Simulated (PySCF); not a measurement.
## C$_{5}$H$_{8}$OSi: NMR shielding calculation

- system: C$_{5}$H$_{8}$OSi
- method: GIAO BLYP/pcSseg-1 NMR shielding, non-relativistic, gas phase (PySCF 2.14.0)

The geometry comes from this level: GFN2-xTB. Figures and captions count atoms from 1; the log counts them from 0 in places.

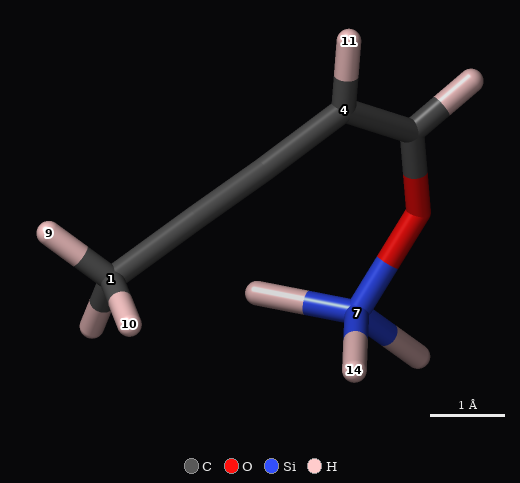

The structure as given in the input (stick view, seen at a tilt; atoms are numbered from 1 in the order of the input). Bond lengths as drawn: C–C 1.20 to 1.44 Å, C–H 1.08 to 1.09 Å, C–O 1.34 Å, H–Si 1.46 Å and O–Si 1.63 Å.

**Results in brief**

```tsv
quantity	value
outcome	converged
total energy	−559.864606 hartree
HOMO	−5.03 eV
LUMO	−1.07 eV
dipole moment	1.17 D
isotropic shielding, C	21.8 to 171.7 ppm
isotropic shielding, O	213.5 ppm
isotropic shielding, Si	372.4 ppm
isotropic shielding, H	25.6 to 29.7 ppm
hardware	1 CPU thread, shared host
wall time	32 s
peak memory	0.68 GiB
```

**Notes**

Settings chosen away from the usual ones: BLYP/pcSseg-1.

**Input file**
```
{"job": {"kind": "nmr", "xc": "BLYP", "basis": "pcSseg-1", "pop": true}, "charge": 0, "multiplicity": 1}
C     -1.639853     0.064679    -2.479648
C     -1.288496    -0.239050    -1.111702
C     -0.974772    -0.481435     0.025399
C     -0.654233    -0.787016     1.361140
C      0.507779    -0.503887     1.954747
O      1.575120     0.105306     1.426445
Si     1.985687     0.737017    -0.015675
H     -1.066594     0.924095    -2.828115
H     -2.703618     0.292221    -2.553342
H     -1.417971    -0.788852    -3.121098
H     -1.419764    -1.287322     1.937373
H      0.669503    -0.776301     2.992518
H      3.327566     1.183662     0.337718
H      1.987914    -0.280087    -1.065561
H      1.107317     1.844960    -0.387768
```

The first line tells a small driver script what to run in PySCF; the rest is the geometry in Å.

Launch command:
```bash
OMP_NUM_THREADS=1 python <driver script> task.json out
```

**What the program printed**
```
coarse grid: 13104 points
cycle   1  E = -559.6298975424  dE =  8.544e-01  |g| = 8.727e-01  |ddm| = 4.059e+00
cycle   2  E = -559.2523562761  dE =  3.775e-01  |g| = 1.633e+00  |ddm| = 2.507e+00
cycle   3  E = -559.7621223999  dE = -5.098e-01  |g| = 3.191e-01  |ddm| = 1.972e+00
cycle   4  E = -559.7794483897  dE = -1.733e-02  |g| = 1.421e-01  |ddm| = 4.475e-01
cycle   5  E = -559.7841461028  dE = -4.698e-03  |g| = 6.917e-02  |ddm| = 2.074e-01
cycle   6  E = -559.7853667903  dE = -1.221e-03  |g| = 2.040e-02  |ddm| = 7.336e-02
cycle   7  E = -559.7854179511  dE = -5.116e-05  |g| = 1.506e-02  |ddm| = 2.548e-02
cycle   8  E = -559.7854749597  dE = -5.701e-05  |g| = 1.117e-03  |ddm| = 1.179e-02
cycle   9  E = -559.7854751987  dE = -2.389e-07  |g| = 4.951e-04  |ddm| = 1.387e-03
final grid: 122152 points
cycle  10  E = -559.8645884966  dE = -2.998e-05  |g| = 8.875e-03  |ddm| = 6.197e-02
cycle  11  E = -559.8645548156  dE =  3.368e-05  |g| = 1.549e-02  |ddm| = 2.170e-02
cycle  12  E = -559.8646023679  dE = -4.755e-05  |g| = 4.063e-03  |ddm| = 1.640e-02
cycle  13  E = -559.8646062424  dE = -3.874e-06  |g| = 7.069e-04  |ddm| = 4.231e-03
cycle  14  E = -559.8646063514  dE = -1.090e-07  |g| = 2.926e-04  |ddm| = 9.174e-04
cycle  15  E = -559.8646063699  dE = -1.850e-08  |g| = 1.427e-04  |ddm| = 3.263e-04
cycle  16  E = -559.8646063747  dE = -4.739e-09  |g| = 3.992e-05  |ddm| = 1.419e-04
cycle  17  E = -559.8646063751  dE = -4.184e-10  |g| = 6.533e-06  |ddm| = 4.010e-05
```

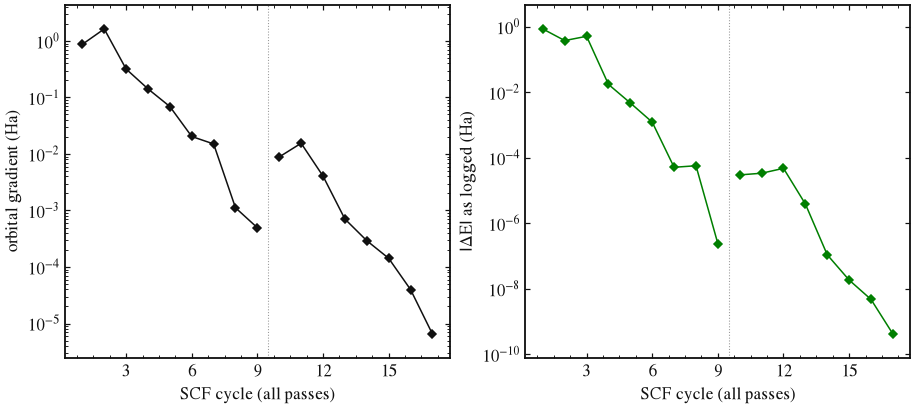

Convergence of the self-consistent field: orbital gradient and size of the energy change against the SCF cycle. The dotted line marks the change from a coarse to the final integration grid. The first 9 cycles use a coarse grid, the final grid takes over at cycle 10, and the field converges after 17 cycles in all.

```
converged SCF energy = -559.8646063751

GIAO shielding tensors (ppm)
atom      isotropic    diamagn.    paramagn.     s11        s22        s33       span
  0 C      171.719     254.920     -83.201    163.721    164.515    186.920     23.199
  1 C       82.281     267.903    -185.622     -0.624     29.593    217.876    218.500
  2 C       98.046     255.968    -157.922      6.277     21.212    266.651    260.374
  3 C       85.883     265.921    -180.038     -0.204    114.259    143.595    143.800
  4 C       21.834     248.875    -227.041    -83.885     51.802     97.585    181.470
  5 O      213.502     396.581    -183.079    109.831    187.722    342.953    233.122
  6 Si     372.440     880.981    -508.541    332.116    345.365    439.838    107.722
  7 H       29.729      32.413      -2.684     25.270     28.635     35.281     10.011
  8 H       29.532      26.973       2.559     24.773     27.770     36.054     11.281
  9 H       29.552      29.106       0.446     24.723     27.976     35.956     11.233
 10 H       27.084      31.250      -4.166     23.841     27.866     29.545      5.704
 11 H       25.554      29.205      -3.652     22.407     26.247     28.006      5.600
 12 H       26.830      29.631      -2.800     22.918     25.708     31.866      8.948
 13 H       26.152      31.949      -5.798     22.915     25.883     29.658      6.743
 14 H       26.164      32.095      -5.931     22.979     25.889     29.625      6.646
```

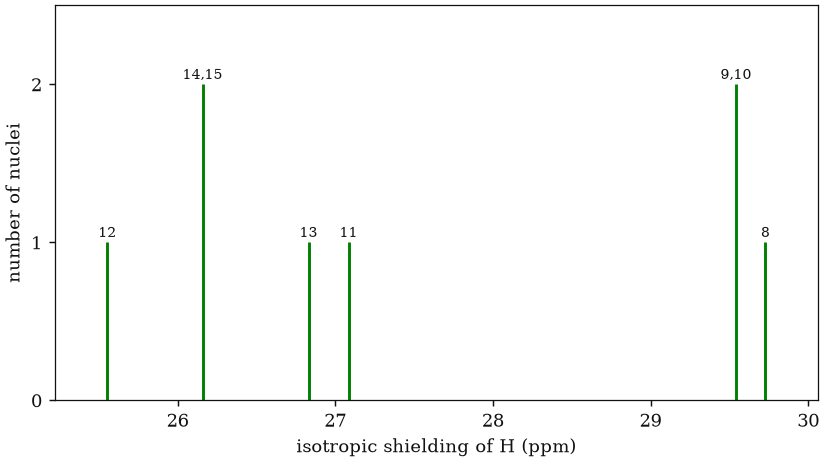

Isotropic shieldings of the hydrogen nuclei in this fixed geometry, labelled by atom number; shielding grows to the right, so chemical shift grows to the left. The least shielded is H12 (25.6 ppm), the most shielded H8 (29.7 ppm).

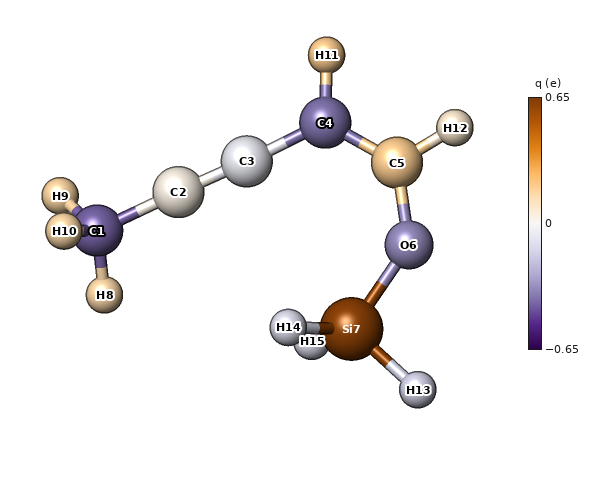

ESP-fitted charges, as the colour of each atom (ball-and-stick view, seen at a tilt; atoms are numbered from 1 in the order of the input). By element: C −0.42 to +0.19, O −0.33, Si +0.62 and H −0.15 to +0.19 e.

Hardware used: one thread of Arm Neoverse V1. The machine was shared with other jobs.
